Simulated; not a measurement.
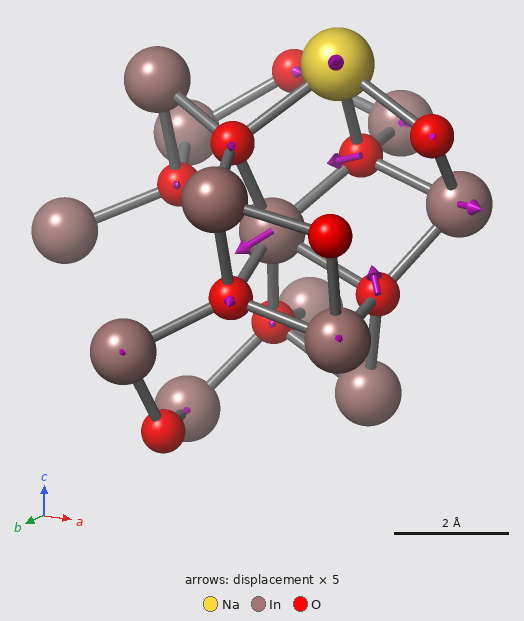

A relaxation of a defect cell of composition NaIn31O48 (cell charge −1). The starting structure is drawn; purple arrows show the displacements, magnified 5 times.

A ball-and-stick model of the atoms within 4.2 Å of the atom that moves most (axes of the cell of the calculation (origin shifted)), seen from a free direction.

Level of theory: DFT, HSE06, PAW, plane waves. (plane-wave cutoff 420 eV; k-point mesh 1 × 1 × 1; mesh shifted by (0.25, 0.25, 0.25); collinear spin; atoms relaxed in a fixed cell; force threshold 0.03 eV/Å; at most 80 steps)

Question: What happened in the run?

Answer: Over 9 geometry steps the energy falls by 0.395 eV per cell of the calculation. Largest force component: 0.4 eV/Å at the start, 0.021 eV/Å at the end. An In atom moves most: 0.16 Å roughly along [−3 2 −2]. By element the largest moves are In 0.16 Å, O 0.15 Å, Na 0.09 Å. The cell stays as it was. Among the contacts that change: In–O 2.168 → 2.407 Å, Na–O 2.337 → 2.474 Å, In–O 2.157 → 2.236 Å, In–O 2.084 → 2.162 Å. Among the angles between lasting bonds that change: In–O–In 99.0° → 109.9°, Na–O–In 95.7° → 89.2°, In–O–In 131.0° → 137.5°. Cost: 4 min on 1 × NVIDIA GB200 with 8 threads of Arm Neoverse-V2, peak memory 4.4 GiB.

Limits of the set-up: the cell is charged, on a uniform background, and energies carry no finite-size correction.
